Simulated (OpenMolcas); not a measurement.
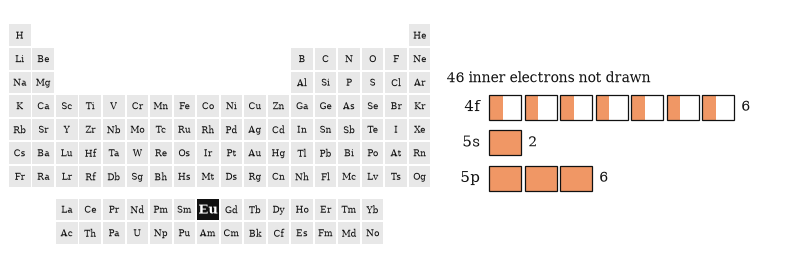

Figure 1. Left, the place of europium in the periodic table; right, the outer shells of the leading configuration of the lowest level: a box for each of the 2l + 1 orbitals, shaded by the share of the shell that is filled, with the electron count at the right.

# Eu³⁺ complex: multiconfigurational calculation (part 1 of 2)

System: Eu³⁺ with 8 ligands (F; square antiprism, 2.38 Å), neutralised by 8 outer point charges of +0.62 e, whose field is part of the energies.
Method: state-averaged CASSCF, active space 6 electrons in the shell 4f, basis ANO-RCC-VDZP on the metal and ANO-RCC-VDZP on the ligands, DKH2 scalar Hamiltonian, spin-orbit coupling by RASSI with atomic mean-field integrals (OpenMolcas).

### Input
```
&GATEWAY
Coord
9

Eu 0.0 0.0 0.0
F 1.949626 0.807562 1.100546
F -0.807562 1.949626 1.100546
F -1.949626 -0.807562 1.100546
F 0.807562 -1.949626 1.100546
F 1.949626 -0.807562 -1.100546
F 0.807562 1.949626 -1.100546
F -1.949626 0.807562 -1.100546
F -0.807562 -1.949626 -1.100546
Basis=Eu.ANO-RCC-VDZP,F.ANO-RCC-VDZP
Group=NoSym
NoMove
AngMom=0.0 0.0 0.0
AMFI
RICD
XField
8 Angstrom 0
3.915636 1.621910 2.210340 0.625000
-1.621910 3.915636 2.210340 0.625000
-3.915636 -1.621910 2.210340 0.625000
1.621910 -3.915636 2.210340 0.625000
3.915636 -1.621910 -2.210340 0.625000
1.621910 3.915636 -2.210340 0.625000
-3.915636 1.621910 -2.210340 0.625000
-1.621910 -3.915636 -2.210340 0.625000
&SEWARD
&RASSCF
FileOrb=start.orb
Symmetry=1
Spin=7
nActEl=6 0 0
Inactive=67
Ras2=7
CIRoot=7 7 1
SDav=7
CIMx=300
Iter=150 100
PrWF=0.3
OrbListing=Nothing
MaxOrb=0
LevShft=1.0
>>> COPY $Project.JobIph JOB001
&RASSCF
FileOrb=start.orb
Symmetry=1
Spin=5
nActEl=6 0 0
Inactive=67
Ras2=7
CIRoot=140 140 1
SDav=140
CIMx=300
Iter=150 100
PrWF=0.3
OrbListing=Nothing
MaxOrb=0
CIOnly
LevShft=1.0
>>> COPY $Project.JobIph JOB002
&RASSCF
FileOrb=start.orb
Symmetry=1
Spin=3
nActEl=6 0 0
Inactive=67
Ras2=7
CIRoot=162 162 1
SDav=588
CIMx=300
Iter=150 100
PrWF=0.3
OrbListing=Nothing
MaxOrb=0
CIOnly
LevShft=1.0
>>> COPY $Project.JobIph JOB003
&RASSI
NrOfJobIphs=2 7 77
1 2 3 4 5 6 7
1 2 3 4 5 6 7 8 9 10 11 12 13 14 15 16 17 18 19 20 21 22 23 24 25 26 27
28 29 30 31 32 33 34 35 36 37 38 39 40 41 42 43 44 45 46 47 48 49 50 51
52 53 54 55 56 57 58 59 60 61 62 63 64 65 66 67 68 69 70 71 72 73 74 75
76 77
IphNames
JOB001
JOB002
EJob
SpinOrbit
DIPRint=1.0
SOCoupling=1000.0
Subsets=2
Property=9
'ANGMOM' 1 'ANGMOM' 2 'ANGMOM' 3 'MLTPL  1' 1 'MLTPL  1' 2 'MLTPL  1' 3
'AMFI' 1 'AMFI' 2 'AMFI' 3
SOProperty=3
'ANGMOM' 1 'ANGMOM' 2 'ANGMOM' 3
```

The file start.orb holds starting orbitals from an earlier step. A driver script formed the levels outside the program, from RASSI's spin-orbit matrix and the active-space energies, averaged over the components of each term or state.

Run as:
```bash
OMP_NUM_THREADS=1 MOLCAS_MEM=2457 MOLCAS_PROJECT=a pymolcas a.inp > a.log  # once for each step of the input, in one work folder
```

### The program's output (extracts)
```
--- SEWARD ---
Basis set label: EU.ANO-RCC...7S6P4D2F1G.

      Electronic valence basis set:
      ------------------
      Associated Effective Charge  63.000000 au
      Associated Actual Charge     63.000000 au
      Nuclear Model: Point charge

      Shell  nPrim  nBasis  Cartesian Spherical Contaminant
         s      25       7        X
         p      22       6        X
         d      15       4                 X
         f      11       2                 X
         g       4       1                 X
                  Relativistic Douglas-Kroll-Hess integrals:
                    - DKH order of Hamiltonian: 2
                    - DKH order of Properties : 0
                  Atomic mean-field integrals
--- RASSCF ---
Wave function specifications:
      -----------------------------

      Number of closed shell electrons         134
      Number of electrons in active shells       6
      Max number of holes in RAS1 space          0
      Max nr of electrons in RAS3 space          0
      Number of inactive orbitals               67
      Number of active orbitals                  7
      Number of secondary orbitals             106
      Spin quantum number                      3.0
      State symmetry                             1
Orbital specifications:
      -----------------------

      Symmetry species                           1
                                                 a
      Frozen orbitals                            0
      Inactive orbitals                         67
      Active orbitals                            7
      RAS1 orbitals                              0
      RAS2 orbitals                              7
      RAS3 orbitals                              0
      Secondary orbitals                       106
      Deleted orbitals                           0
      Number of basis functions                180
      Number of CSFs                             7
      Number of root(s) required                 7
      Iter CI   SX   CI       RASSCF       Energy    max ROT     max BLB   max BLB  Level Ln srch  Step   QN
          iter iter root      energy       change     param      element    value   shift minimum  type update
 Nr of preliminary CI iterations:   1
      Total energies have been shifted. Add               -11000.00 au
        1   1    9    0  -632.26764320    0.00E+00  -5.55E-02   30 110 1 -3.60E-01*  1.04   0.00    SX    NO
        2   1   10    0  -633.33321841   -1.07E+00* -2.36E-02   30 110 1 -1.06E-01*  0.77   0.00    SX    NO
        3   1   10    0  -633.44628556   -1.13E-01* -6.26E-03   64 172 1  4.94E-02*  0.76   0.00    SX    NO
        4   1   10    0  -633.46093123   -1.46E-02* -3.56E-03   29 109 1  1.37E-02*  0.78   0.00    SX    NO
        5   1    9    0  -633.46499049   -4.06E-03* -4.04E-03   60  78 1 -6.73E-03*  0.77   2.21    LS   YES
        6   1    9    0  -633.46672990   -1.74E-03* -2.55E-03   21 102 1  9.70E-03*  0.77   1.07    QN   YES
        7   1    8    0  -633.46716561   -4.36E-04*  9.57E-04   26  98 1 -4.41E-03*  0.78   1.05    QN   YES
        8   1    8    0  -633.46728163   -1.16E-04*  4.55E-04   29 109 1 -1.31E-03*  0.78   1.48    LS   YES
        9   1    8    0  -633.46729562   -1.40E-05* -1.62E-04   26 107 1 -8.68E-04*  0.78   1.03    QN   YES
       10   1    7    0  -633.46730641   -1.08E-05*  1.27E-04   25  97 1  4.29E-04*  0.78   1.43    QN   YES
       11   1    7    0  -633.46730948   -3.07E-06*  4.94E-05   29 109 1  1.83E-04*  0.78   1.21    QN   YES
       12   1    6    0  -633.46730974   -2.67E-07*  1.78E-05   27 108 1  5.43E-05   0.78   1.28    QN   YES
       13   1    5    0  -633.46730977   -3.14E-08* -5.56E-06   26 107 1  1.69E-05   0.78   1.32    QN   YES
       14   1    5    0  -633.46730978   -4.63E-09   2.85E-06   29 109 1 -7.17E-06   0.78   2.50    QN   YES
      Convergence after 14 iterations
       15   1    5    0  -633.46730978    1.85E-09   2.85E-06   27 108 1 -3.79E-06   0.78   2.50    QN   YES
      Natural orbitals and occupation numbers for root  1
      sym 1:   0.000000   1.000000   1.000000   1.000000   1.000000   1.000000   1.000000
      Natural orbitals and occupation numbers for root  2
      sym 1:   1.000000   1.000000   1.000000   1.000000   1.000000   1.000000   0.000000
      Natural orbitals and occupation numbers for root  3
      sym 1:   1.000000  -0.000000   1.000000   1.000000   1.000000   1.000000   1.000000
::    RASSCF root number  1 Total energy: -11633.46920464
::    RASSCF root number  2 Total energy: -11633.46920464
::    RASSCF root number  3 Total energy: -11633.46800274
::    RASSCF root number  4 Total energy: -11633.46800274
::    RASSCF root number  5 Total energy: -11633.46601464
::    RASSCF root number  6 Total energy: -11633.46536952
::    RASSCF root number  7 Total energy: -11633.46536952
--- RASSCF ---
Wave function specifications:
      -----------------------------

      Number of closed shell electrons         134
      Number of electrons in active shells       6
      Max number of holes in RAS1 space          0
      Max nr of electrons in RAS3 space          0
      Number of inactive orbitals               67
      Number of active orbitals                  7
      Number of secondary orbitals             106
      Spin quantum number                      2.0
      State symmetry                             1
Orbital specifications:
      -----------------------

      Symmetry species                           1
                                                 a
      Frozen orbitals                            0
      Inactive orbitals                         67
      Active orbitals                            7
      RAS1 orbitals                              0
      RAS2 orbitals                              7
      RAS3 orbitals                              0
      Secondary orbitals                       106
      Deleted orbitals                           0
      Number of basis functions                180
      Number of CSFs                           140
      Number of root(s) required               140
      Iter CI   SX   CI       RASSCF       Energy    max ROT     max BLB   max BLB  Level Ln srch  Step   QN
          iter iter root      energy       change     param      element    value   shift minimum  type update
 Nr of preliminary CI iterations:   1
        1   1    0    0-11633.24459886    0.00E+00   0.00E+00   71  83 1 -1.75E-02*  0.00   0.00    SX    NO
      Natural orbitals and occupation numbers for root  1
      sym 1:   0.778919   0.809903   0.921013   0.913256   0.921013   0.876978   0.778919
      Natural orbitals and occupation numbers for root  2
      sym 1:   0.778919   0.876978   0.921013   0.913256   0.921013   0.809903   0.778919
      Natural orbitals and occupation numbers for root  3
      sym 1:   0.952216   0.804062   0.840806   0.805832   0.840806   0.804062   0.952216
::    RASSCF root number  1 Total energy: -11633.35738118
::    RASSCF root number  2 Total energy: -11633.35738118
::    RASSCF root number  3 Total energy: -11633.35683926
::    RASSCF root number  4 Total energy: -11633.35681045
::    RASSCF root number  5 Total energy: -11633.35681045
::    RASSCF root number  6 Total energy: -11633.34156790
::    RASSCF root number  7 Total energy: -11633.34155578
::    RASSCF root number  8 Total energy: -11633.34155440
::    RASSCF root number  9 Total energy: -11633.34155440
::    RASSCF root number 10 Total energy: -11633.34155324
::    RASSCF root number 11 Total energy: -11633.34154918
::    RASSCF root number 12 Total energy: -11633.34154917
::    RASSCF root number 13 Total energy: -11633.34152992
::    RASSCF root number 14 Total energy: -11633.34152992
::    RASSCF root number 15 Total energy: -11633.34136026
::    RASSCF root number 16 Total energy: -11633.34134927
::    RASSCF root number 17 Total energy: -11633.34088285
::    RASSCF root number 18 Total energy: -11633.34088285
::    RASSCF root number 19 Total energy: -11633.34047341
::    RASSCF root number 20 Total energy: -11633.34047341
::    RASSCF root number 21 Total energy: -11633.34040238
::    RASSCF root number 22 Total energy: -11633.34040238
::    RASSCF root number 23 Total energy: -11633.33619791
::    RASSCF root number 24 Total energy: -11633.33618782
::    RASSCF root number 25 Total energy: -11633.33563542
::    RASSCF root number 26 Total energy: -11633.33563542
::    RASSCF root number 27 Total energy: -11633.33543566
::    RASSCF root number 28 Total energy: -11633.33543566
::    RASSCF root number 29 Total energy: -11633.33461093
::    RASSCF root number 30 Total energy: -11633.33461093
--- RASSCF ---
Wave function specifications:
      -----------------------------

      Number of closed shell electrons         134
      Number of electrons in active shells       6
      Max number of holes in RAS1 space          0
      Max nr of electrons in RAS3 space          0
      Number of inactive orbitals               67
      Number of active orbitals                  7
      Number of secondary orbitals             106
      Spin quantum number                      1.0
      State symmetry                             1
Orbital specifications:
      -----------------------

      Symmetry species                           1
                                                 a
      Frozen orbitals                            0
      Inactive orbitals                         67
      Active orbitals                            7
      RAS1 orbitals                              0
      RAS2 orbitals                              7
      RAS3 orbitals                              0
      Secondary orbitals                       106
      Deleted orbitals                           0
      Number of basis functions                180
      Number of CSFs                           588
      Number of root(s) required               162
      Iter CI   SX   CI       RASSCF       Energy    max ROT     max BLB   max BLB  Level Ln srch  Step   QN
          iter iter root      energy       change     param      element    value   shift minimum  type update
 Nr of preliminary CI iterations:   1
        1   1    0    0-11633.23710809    0.00E+00   0.00E+00   71  83 1 -1.93E-02*  0.00   0.00    SX    NO
      Natural orbitals and occupation numbers for root  1
      sym 1:   0.857055   0.822801   0.930699   0.778889   0.930699   0.822801   0.857055
      Natural orbitals and occupation numbers for root  2
      sym 1:   0.847432   0.827910   0.931459   0.790598   0.929920   0.826086   0.846594
      Natural orbitals and occupation numbers for root  3
      sym 1:   0.846594   0.827910   0.929920   0.790598   0.931459   0.826086   0.847432
::    RASSCF root number  1 Total energy: -11633.26396764
::    RASSCF root number  2 Total energy: -11633.26393260
::    RASSCF root number  3 Total energy: -11633.26393260
::    RASSCF root number  4 Total energy: -11633.25981703
::    RASSCF root number  5 Total energy: -11633.25968878
::    RASSCF root number  6 Total energy: -11633.25968878
::    RASSCF root number  7 Total energy: -11633.25936895
::    RASSCF root number  8 Total energy: -11633.25936895
::    RASSCF root number  9 Total energy: -11633.25899962
::    RASSCF root number 10 Total energy: -11633.25899962
::    RASSCF root number 11 Total energy: -11633.25869784
::    RASSCF root number 12 Total energy: -11633.25869537
::    RASSCF root number 13 Total energy: -11633.25850007
::    RASSCF root number 14 Total energy: -11633.25850007
::    RASSCF root number 15 Total energy: -11633.25845183
::    RASSCF root number 16 Total energy: -11633.25845183
::    RASSCF root number 17 Total energy: -11633.25840440
::    RASSCF root number 18 Total energy: -11633.25840440
::    RASSCF root number 19 Total energy: -11633.25839061
::    RASSCF root number 20 Total energy: -11633.25839061
::    RASSCF root number 21 Total energy: -11633.25835899
::    RASSCF root number 22 Total energy: -11633.25835899
::    RASSCF root number 23 Total energy: -11633.25779799
::    RASSCF root number 24 Total energy: -11633.25779799
::    RASSCF root number 25 Total energy: -11633.25600886
::    RASSCF root number 26 Total energy: -11633.25600886
::    RASSCF root number 27 Total energy: -11633.25479892
::    RASSCF root number 28 Total energy: -11633.25467244
::    RASSCF root number 29 Total energy: -11633.25467244
::    RASSCF root number 30 Total energy: -11633.25440370
```

(Continued in part 2.) Outcome of the run: converged.

Time and hardware: the OpenMolcas run behind this (9 atoms in its input) took 3.5 min of wall time on one thread of Arm Neoverse V1. The host was shared with other jobs, which can slow a run.
